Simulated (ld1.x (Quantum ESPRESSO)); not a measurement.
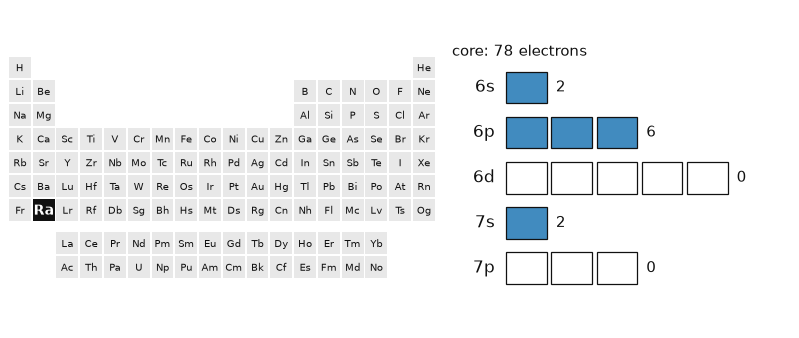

Fig. 1: Left, the place of radium in the periodic table; right, the valence shells of the reference configuration: a box for each of the 2l + 1 orbitals, shaded by the share of the shell that is filled, with the electron count at the right.

## Ra: pseudopotential generation

Radium (Ra, Z = 88), core [Xe] 4f14 5d10, reference valence 6s2 6p6 6d0 7s2 7p0, valence charge 10. Level asked for: ultrasoft potential, LDA (PZ), fully relativistic, made with ld1.x (Quantum ESPRESSO) 7.5.

**Input**
```
 &input
   title='Ra', zed=88., rel=2, dft='PZ', iswitch=3,
   config='[Rn] 6d0 7s2 7p0', rel_dist='average',
   nld=5, rlderiv=4.65, eminld=-5.0, emaxld=5.0, deld=0.02
 /
 &inputp
   pseudotype=3, tm=.true., lloc=-2, rcloc=3.10,
   nlcc=.false.,
   which_augfun='PSQ', rmatch_augfun_nc=.true.,
   file_pseudopw='Ra.UPF', file_wfcaegen='ae.wfc', file_wfcncgen='nc.wfc', file_beta='beta', file_chi='chi', file_wfcusgen='us.wfc'
 /
6
6S  1  0   2.00   0.00  2.10  2.30  0.0
7S  2  0   2.00   0.00  2.10  2.30  0.0
6P  2  1   6.00   0.00  2.80  3.90  0.0
7P  3  1   0.00   0.00  2.80  3.90  0.0
6D  3  2   0.00   0.00  3.50  4.30  0.0
6D  3  2   0.00   1.95  3.50  4.30  0.0
 &test
   configts(1)='6s2 6p6 6d0 7s2 7p0'
 /
```

Hardware: 1 CPU thread, shared host.

Run as:
```bash
ld1.x < Ra.in > Ra.out
```

**Output**
```
     Program LD1 v.7.5
 classical turning point too close to mesh           7           0          -1
 classical turning point too close to mesh           7           1           1
 classical turning point too close to mesh           7           1          -2
     --------------------------- All-electron run ----------------------------

     Ra
     dirac relativistic calculation

     atomic number is 88.00
     dft =PZ   lsd =0 sic =0 latt =0  beta=0.20 tr2=1.0E-14
     Exchange-correlation= PZ
                           (   1   1   0   0   0   0   0)
     mesh =1287 r(mesh) =  99.25211 a.u. xmin = -7.00 dx = 0.01250
     1 Ry =  13.60569312 eV, c = 137.03599908

     n l j   nl                  e(Ry)          e(Ha)          e(eV)
     Spin orbit split results
     1 0 0.5 1S 1( 2.00)     -7639.8007     -3819.9003   -103944.7836
     2 0 0.5 2S 1( 2.00)     -1402.6338      -701.3169    -19083.8055
     2 1 0.5 2P 1( 2.00)     -1350.6395      -675.3197    -18376.3862
     2 1 1.5 2P 1( 4.00)     -1124.7429      -562.3715    -15302.9068
     3 0 0.5 3S 1( 2.00)      -347.8148      -173.9074     -4732.2620
     3 1 0.5 3P 1( 2.00)      -324.2200      -162.1100     -4411.2379
     3 1 1.5 3P 1( 4.00)      -272.8058      -136.4029     -3711.7123
     4 0 0.5 4S 1( 2.00)       -85.2418       -42.6209     -1159.7735
     4 1 0.5 4P 1( 2.00)       -74.7761       -37.3881     -1017.3813
     4 1 1.5 4P 1( 4.00)       -61.6677       -30.8339      -839.0323
     3 2 1.5 3D 1( 4.00)      -234.7968      -117.3984     -3194.5728
     3 2 2.5 3D 1( 6.00)      -224.1323      -112.0661     -3049.4752
     5 0 0.5 5S 1( 2.00)       -17.7434        -8.8717      -241.4115
     5 1 0.5 5P 1( 2.00)       -13.8440        -6.9220      -188.3577
     5 1 1.5 5P 1( 4.00)       -10.9480        -5.4740      -148.9545
     4 2 1.5 4D 1( 4.00)       -44.8124       -22.4062      -609.7035
     4 2 2.5 4D 1( 6.00)       -42.3783       -21.1891      -576.5859
     6 0 0.5 6S 1( 2.00)        -2.5689        -1.2844       -34.9510
     5 2 1.5 5D 1( 4.00)        -5.3034        -2.6517       -72.1560
     5 2 2.5 5D 1( 6.00)        -4.8934        -2.4467       -66.5777
     4 3 2.5 4F 1( 6.00)       -20.2902       -10.1451      -276.0622
     4 3 3.5 4F 1( 8.00)       -19.6849        -9.8425      -267.8273
     6 1 0.5 6P 1( 2.00)        -1.5363        -0.7681       -20.9021
     6 1 1.5 6P 1( 4.00)        -1.1176        -0.5588       -15.2059
     6 2 1.5 6D 1( 0.00)        -0.1164        -0.0582        -1.5840
     6 2 2.5 6D 1( 0.00)        -0.0987        -0.0494        -1.3435
     7 0 0.5 7S 1( 2.00)        -0.2515        -0.1258        -3.4221
     7 1 0.5 7P 1( 0.00)        -0.1004        -0.0502        -1.3658
     7 1 1.5 7P 1( 0.00)        -0.0706        -0.0353        -0.9602
     Averaged results
     1 0     1S 1( 2.00)     -7639.8007     -3819.9003   -103944.7836
     2 0     2S 1( 2.00)     -1402.6338      -701.3169    -19083.8055
     2 1     2P 1( 6.00)     -1200.0418      -600.0209    -16327.3999
     3 0     3S 1( 2.00)      -347.8148      -173.9074     -4732.2620
     3 1     3P 1( 6.00)      -289.9439      -144.9719     -3944.8875
     4 0     4S 1( 2.00)       -85.2418       -42.6209     -1159.7735
     4 1     4P 1( 6.00)       -66.0372       -33.0186      -898.4820
     3 2     3D 1(10.00)      -228.3981      -114.1990     -3107.5143
     5 0     5S 1( 2.00)       -17.7434        -8.8717      -241.4115
     5 1     5P 1( 6.00)       -11.9133        -5.9567      -162.0889
     4 2     4D 1(10.00)       -43.3519       -21.6760      -589.8329
     6 0     6S 1( 2.00)        -2.5689        -1.2844       -34.9510
     5 2     5D 1(10.00)        -5.0574        -2.5287       -68.8090
     4 3     4F 1(14.00)       -19.9443        -9.9722      -271.3565
     6 1     6P 1( 6.00)        -1.2572        -0.6286       -17.1046
     6 2     6D 1( 0.00)        -0.1058        -0.0529        -1.4397
     7 0     7S 1( 2.00)        -0.2515        -0.1258        -3.4221
     7 1     7P 1( 0.00)        -0.0805        -0.0403        -1.0954

     final scf error:  5.2E-15 reached in  26 iterations

     Etot =  -50074.797830 Ry,  -25037.398915 Ha, -681302.332476 eV

     Ekin =   60051.706200 Ry,   30025.853100 Ha,  817045.086070 eV
     Encl = -128170.534755 Ry,  -64085.267377 Ha,-1743848.963283 eV
     Eh   =   18901.483432 Ry,    9450.741716 Ha,  257167.783145 eV
     Exc  =    -857.452708 Ry,    -428.726354 Ha,  -11666.238409 eV

     normalization and overlap integrals

     s(1S/1S) =  1.000000  <r> =   0.0146  <r2> =    0.0003  r(max) =   0.0087
     s(2S/2S) =  1.000000  <r> =   0.0604  <r2> =    0.0044  r(max) =   0.0516
     s(2P/2P) =  1.000000  <r> =   0.0492  <r2> =    0.0031  r(max) =   0.0382
     s(2P/2P) =  1.000000  <r> =   0.0589  <r2> =    0.0042  r(max) =   0.0461
     s(3S/3S) =  1.000000  <r> =   0.1573  <r2> =    0.0284  r(max) =   0.1455
     s(3P/3P) =  1.000000  <r> =   0.1481  <r2> =    0.0257  r(max) =   0.1350
     s(3P/3P) =  1.000000  <r> =   0.1656  <r2> =    0.0319  r(max) =   0.1530
     s(4S/4S) =  1.000000  <r> =   0.3438  <r2> =    0.1336  r(max) =   0.3280
     s(4P/4P) =  1.000000  <r> =   0.3431  <r2> =    0.1341  r(max) =   0.3239
     s(4P/4P) =  1.000000  <r> =   0.3789  <r2> =    0.1631  r(max) =   0.3580
     s(3D/3D) =  1.000000  <r> =   0.1432  <r2> =    0.0241  r(max) =   0.1177
     s(3D/3D) =  1.000000  <r> =   0.1484  <r2> =    0.0257  r(max) =   0.1222
     s(5S/5S) =  1.000000  <r> =   0.7318  <r2> =    0.5991  r(max) =   0.6857
     s(5P/5P) =  1.000000  <r> =   0.7675  <r2> =    0.6621  r(max) =   0.7119
     s(5P/5P) =  1.000000  <r> =   0.8496  <r2> =    0.8111  r(max) =   0.7868
     s(4D/4D) =  1.000000  <r> =   0.3781  <r2> =    0.1649  r(max) =   0.3448
     s(4D/4D) =  1.000000  <r> =   0.3891  <r2> =    0.1744  r(max) =   0.3535
     s(6S/6S) =  1.000000  <r> =   1.6750  <r2> =    3.1407  r(max) =   1.5260
     s(5D/5D) =  1.000000  <r> =   0.9795  <r2> =    1.0935  r(max) =   0.8695
     s(5D/5D) =  1.000000  <r> =   1.0109  <r2> =    1.1650  r(max) =   0.8915
     s(4F/4F) =  1.000000  <r> =   0.3851  <r2> =    0.1749  r(max) =   0.3043
     s(4F/4F) =  1.000000  <r> =   0.3907  <r2> =    0.1800  r(max) =   0.3081
     s(6P/6P) =  1.000000  <r> =   1.9143  <r2> =    4.1358  r(max) =   1.6865
     s(6P/6P) =  1.000000  <r> =   2.1797  <r2> =    5.3757  r(max) =   1.8873
     s(6D/6D) =  1.000000  <r> =   4.0841  <r2> =   20.1562  r(max) =   2.9599
     s(6D/6D) =  1.000000  <r> =   4.3446  <r2> =   22.8362  r(max) =   3.1117
     s(7S/7S) =  1.000000  <r> =   4.6846  <r2> =   24.7837  r(max) =   4.0457
     s(7P/7P) =  1.000000  <r> =   6.1728  <r2> =   43.3791  r(max) =   5.1948
     s(7P/7P) =  1.000000  <r> =   7.0117  <r2> =   55.9785  r(max) =   5.9606

     ------------------------ End of All-electron run ------------------------

     --------------------- Generating US pseudopotential ---------------------

      Generating local potential from pseudized AE potential:
      Matching radius rcloc =   3.1000
      Enforcing V''(0)=0 (lloc=-2)

      Local pseudo, rcloc= 3.073 Estimated cut-off energy=     3.44 Ry

     Fully relativistic calculation: |psi|^2

     Wfc 6S LC norm =  0.99978111 SC norm =  0.00021889 missing  0.00000000

     Wfc 7S LC norm =  0.99997342 SC norm =  0.00002564 missing  0.00000094

     Wfc 6P LC norm =  0.99983333 SC norm =  0.00016666 missing  0.00000000

     Wfc 6P LC norm =  0.99987124 SC norm =  0.00012872 missing  0.00000004

     Wfc 7P LC norm =  0.99998554 SC norm =  0.00001435 missing  0.00000010

     Wfc 7P LC norm =  0.99998858 SC norm =  0.00000996 missing  0.00000146

     Wfc 6D LC norm =  0.99996408 SC norm =  0.00003590 missing  0.00000002

     Wfc 6D LC norm =  0.99996862 SC norm =  0.00002965 missing  0.00000173
      Wfc-us  6S rcutus= 2.277  Estimated cut-off energy=    10.22 Ry
      Wfc-us  7S rcutus= 2.277  Estimated cut-off energy=    18.99 Ry
      Wfc-us  6P rcutus= 3.946  Estimated cut-off energy=     5.78 Ry
      Wfc-us  6P rcutus= 3.946  Estimated cut-off energy=     5.63 Ry
      Wfc-us  7P rcutus= 3.946  Estimated cut-off energy=    10.81 Ry
      Wfc-us  7P rcutus= 3.946  Estimated cut-off energy=    10.57 Ry
      Wfc-us  6D rcutus= 4.253  Estimated cut-off energy=     6.32 Ry
      Wfc-us  6D rcutus= 4.253  Estimated cut-off energy=     6.28 Ry
      Wfc-us  6D rcutus= 4.253  Estimated cut-off energy=     7.08 Ry
      Wfc-us  6D rcutus= 4.253  Estimated cut-off energy=     6.93 Ry

      Problem with multipole  6  1:  6  1 l3=  2      0.0000692
      Problem with multipole  7  2:  7  2 l3=  2     -0.0000715
      Problem with multipole  7  2:  7  2 l3=  4     -0.0008662
      Problem with multipole  7  2:  8  2 l3=  4     -0.0000367
      Problem with multipole  8  2:  8  2 l3=  4     -0.0000166
      Problem with multipole  9  2:  9  2 l3=  4     -0.0000141
      Problem with multipole  9  2: 10  2 l3=  4     -0.0000138
      Problem with multipole 10  2: 10  2 l3=  4     -0.0000135

     Q pseudized with Bessel functions
     Expected ecutrho=      75.6008 due to l1=  0   l2=  2

 %%%%%%%%%%%%%%%%%%%%%%%%%%%%%%%%%%%%%%%%%%%%%%%%%%%%%%%%%%%%%%%%%%%%%%%%%%%%%%
     Error in routine chargeps (1):
     negative rho
 %%%%%%%%%%%%%%%%%%%%%%%%%%%%%%%%%%%%%%%%%%%%%%%%%%%%%%%%%%%%%%%%%%%%%%%%%%%%%%

     stopping ...
```

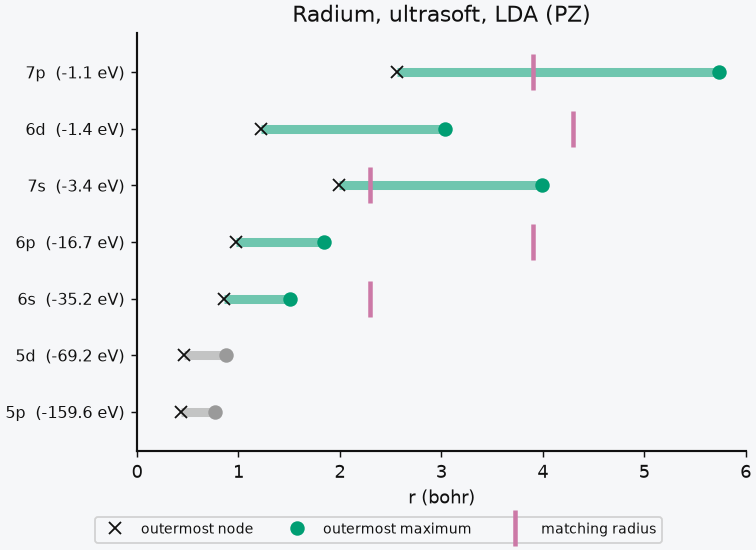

Fig. 2: Outer shells of the all-electron reference atom: each bar runs from the outermost node (or the nucleus) to the outermost maximum of u(r); the tick is the radius chosen for the pseudo-wave. Shells without a tick have no pseudo-wave of their own. Levels, nodes and maxima are from ld1.x, scalar-relativistic.

- Radii against the shells: 6s: 2.30 bohr, outside the maximum; 6p: 3.90 bohr, outside the maximum; 7s: 2.30 bohr, between node and maximum; 6d: 4.30 bohr, outside the maximum; 7p: 3.90 bohr, between node and maximum.

**Outcome**

- outcome: ended with an error

**Diagnosis**

The generator stopped with the message “chargeps: negative rho”. In words: the spherical valence density built from the smooth waves and the augmentation charge turned negative at some radius.

The calculation behind this lasted 0.18 s of wall time on one thread (processor not recorded).
